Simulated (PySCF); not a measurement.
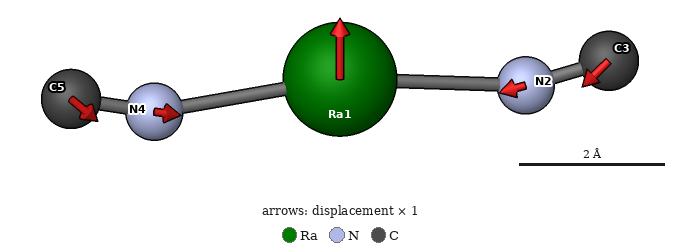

This is a relaxation of RaC2N2. The starting structure is drawn; red arrows show the displacements, at their true length. The two geometries are superimposed by the best rigid fit.

The picture is a ball-and-stick view, seen at a tilt.

The start is a saddle point found before, displaced along its imaginary mode.

All numbers below come from RKS PBE0, Ra CRENBL with ECP78, N def2-SVP, C def2-SVP; non-relativistic Hamiltonian with scalar-relativistic core potentials; density fitting in PySCF 2.14.0. (symmetry kept (C2v))

Which element moves most?

Radium: up to 0.90 Å, against 0.54 Å for carbon.

Describe the change and its energy.

The atom that moves furthest after the best rigid fit is Ra1 (0.90 Å). Largest moves by element: Ra 0.90 Å, C 0.54 Å, N 0.40 Å. Among the contacts that change: Ra1–N2 2.651 → 2.573 Å, N2–C3 1.212 → 1.182 Å. Bond angles that change, for instance: N2–Ra1–N4 167.9° → 121.2°, Ra1–N2–C3 161.1° → 151.1°. After 11 geometry steps the energy has fallen by 6.59 kcal/mol. The largest force component goes from 3 to 0.0033 eV/Å.

Timing: the PySCF run behind this (5 atoms in its input) took 24 s on 2 threads of Arm Neoverse V2. The host was shared, so the time is rough.
